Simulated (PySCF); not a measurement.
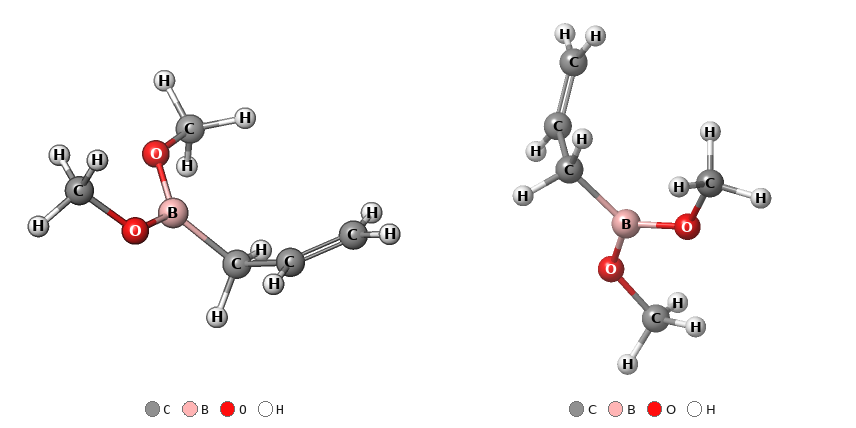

Two views of one molecule.

The geometry was computed by an optimisation with GFN2-xTB. No frequency run is at hand to confirm it as a minimum.

What is the molecular formula?

Answer. C₅H₁₁BO₂, 19 atoms: 5 carbon, 11 hydrogen, 1 boron and 2 oxygen.

What is its SMILES?

Answer. C=CCB(OC)OC

Which point group does it belong to?

Answer. C1.

Does it have rings?

Answer. It has no ring.

Count the bonded pairs by element.

Answer. 11 C–H, 2 C–C, 2 B–O, 2 C–O, 1 C–B.

The parts below concern this one geometry. Atoms keep their numbers from picture to picture.

### Dipole moment

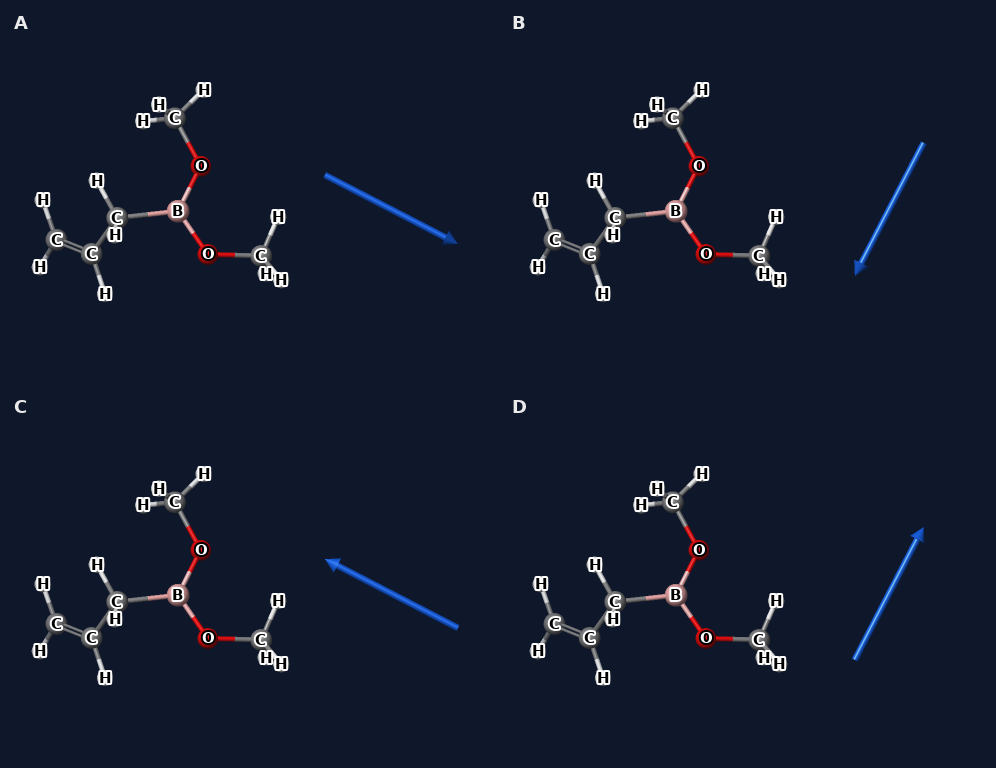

The same molecule four times, each with an arrow. No frequency run is at hand to confirm it as a minimum. Properties computed with PBE0/pcSseg-1, gas phase (PySCF 2.14.0).

Which arrow points along the dipole moment, from the negative to the positive end?

Answer. D. The dipole moment is 1.67 D.

### Bond orders

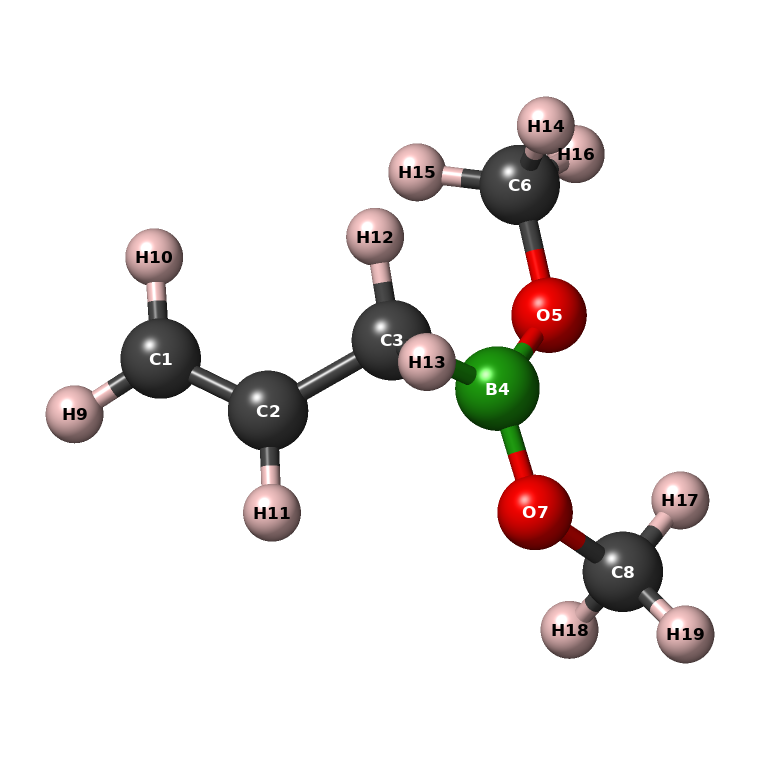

Every bond is drawn as one stick. No frequency run is at hand to confirm it as a minimum. Method: PBE0/pcSseg-1 (PySCF 2.14.0).

Which bond between heavy atoms has the highest Mayer bond order?

Answer. C1–C2, 1.98, at a length of 1.321 Å.

List the Mayer bond orders of C1–C2, C2–C3, C3–B4, B4–O5, B4–O7, O5–C6, O7–C8 (bonds between heavy atoms, one of each equivalent set).

```tsv
bond	Mayer order	length (Å)
C1–C2	1.98	1.321
C2–C3	1.05	1.495
C3–B4	0.90	1.613
B4–O5	1.15	1.361
B4–O7	1.20	1.349
O5–C6	0.89	1.405
O7–C8	0.88	1.411
```

### Quadrupole coupling

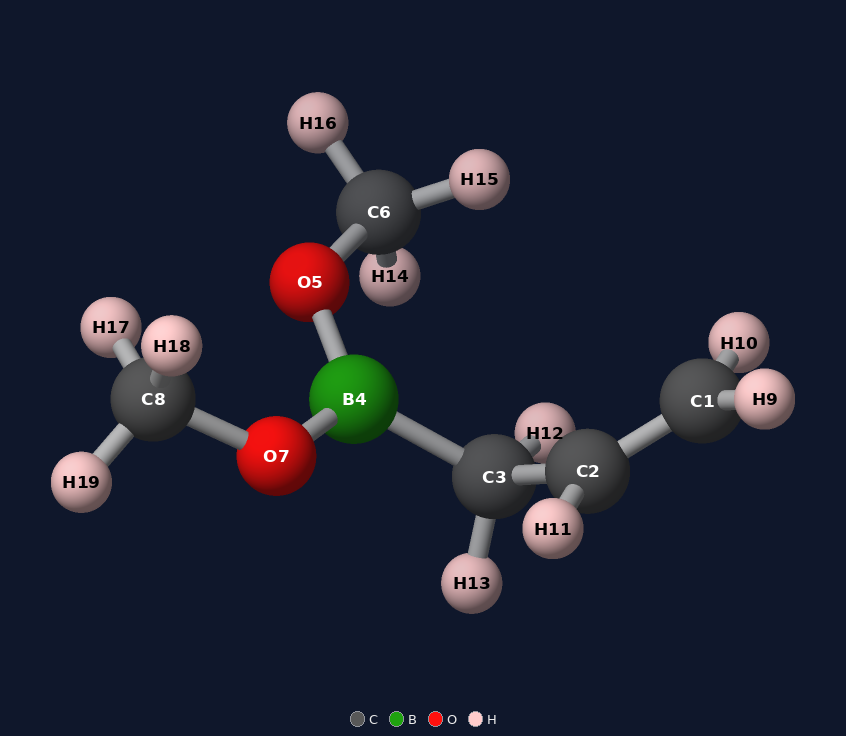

No frequency run is at hand to confirm it as a minimum. Electric field gradients from the ground-state density, PBE0/pcSseg-1 (PySCF 2.14.0), non-relativistic apart from any core potentials.

Give the largest field-gradient component, the quadrupole coupling constant and the asymmetry for 11B at B4 (Q = 40.59 mb), 17O at O5 (Q = −25.6 mb), 17O at O7 (Q = −25.6 mb), 2H at H9 (Q = 2.86 mb), 2H at H10 (Q = 2.86 mb).

| atom | V_zz (a.u.) | e²qQ/h (MHz) | η |
| --- | --- | --- | --- |
| B4 | 0.332 | 3.17 | 0.33 |
| O5 | 1.650 | −9.92 | 0.06 |
| O7 | 1.618 | −9.73 | 0.03 |
| H9 | 0.340 | 0.229 | 0.06 |
| H10 | 0.337 | 0.226 | 0.06 |

### NMR shielding

The questions are on isotropic NMR shieldings of the H atoms. No frequency run is at hand to confirm it as a minimum. Method: GIAO PBE0/pcSseg-1 NMR shielding, non-relativistic, gas phase (PySCF 2.14.0).

Which H atom is the most shielded (lowest chemical shift)?

Answer. H13 (30.02 ppm).

Which H atom is the least shielded (highest chemical shift)?

Answer. H11 (25.45 ppm).

How wide is the range of H shifts?

Answer. 4.57 ppm.

List the isotropic NMR shieldings of the H atoms.

```tsv
atom	σ (ppm)
H9	26.67
H10	26.54
H11	25.45
H12	29.92
H13	30.02
H14	27.84
H15	27.74
H16	27.74
H17	27.25
H18	28.16
H19	28.09
```

The geometry is semi-empirical. Around B such bond lengths and angles can be off by a tenth of an ångström or more and by several degrees, and values that hang on the shape move with them.

Time and hardware: the PBE0/pcSseg-1 NMR shielding run behind this (19 atoms in its input) took 40 s on one thread (processor not recorded).
